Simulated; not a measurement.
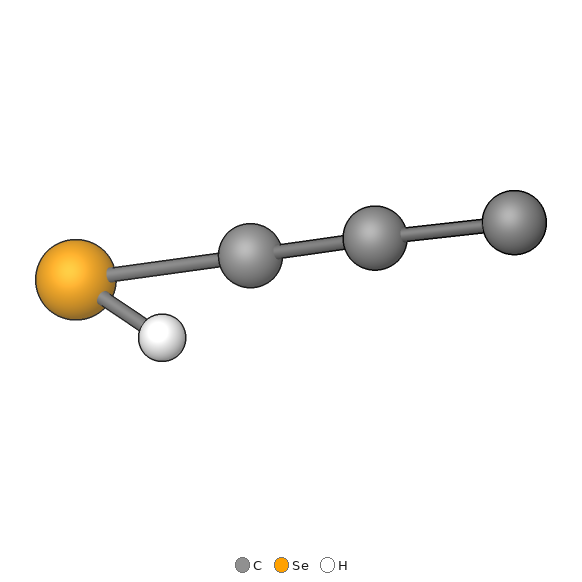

The picture shows the input geometry.

Input file:

```yaml
crystal:
  periodic: [false, false, false]
  atoms:
    - {symbol: C, position_ang: [0.674257, 0.397113, -1.361629]}
    - {symbol: C, position_ang: [0.120320, -0.029602, -0.234477]}
    - {symbol: C, position_ang: [-0.378365, -0.569533, 0.794356]}
    - {symbol: Se, position_ang: [-1.076334, -1.298545, 2.232616]}
    - {symbol: H, position_ang: [-0.169897, -0.812906, 1.804757]}
basis:
  gaussian: {orbitals: def2-SVPD}
total_charge: -1
hamiltonian: {xc: pbe, dispersion: d4}
relax: {f_tol: 0.03, max_steps: 250}
```

It was started with:

```sh
dft run in.yaml --threads 2 --pin off --events-out ev --progress --plain --max-ram 4352MiB
```

Result (its end):

```
mean field -68450.98782211 eV, -2515.5274047165 hartree, gradient 1.6e-5 eV, S^2 0.000000; 1 other end points of the search recorded, 0 dependent functions left out
the calculation of the forces begins
reference -68450.98786839 eV, -2515.5274064174 hartree; 27, 27 occupied and 82, 82 virtual orbitals, 1022 factors
Total energy: -68451.11908069 eV, -2515.5322283803 hartree
Atom 0 at     0.408662     0.323378    -1.308038 Å, force     0.000109    -0.000060     0.001060 eV/Å
Atom 1 at     0.074127    -0.135950    -0.163218 Å, force    -0.000207    -0.000178    -0.000894 eV/Å
Atom 2 at    -0.197151    -0.605254     1.105188 Å, force     0.003248     0.000968     0.001552 eV/Å
Atom 3 at    -1.727445    -1.401774     1.744226 Å, force    -0.001538    -0.000737     0.000515 eV/Å
Atom 4 at     0.611788    -0.493873     1.857464 Å, force    -0.001612     0.000007    -0.002233 eV/Å
Dipole moment:    -0.471053    -0.533274     1.211453 e Å
```

A run of the calculation behind this (5 atoms in its input) took 26 s (wall time) on 2 threads of Intel Xeon Platinum 8259CL. The host was shared, and the program was a development build.
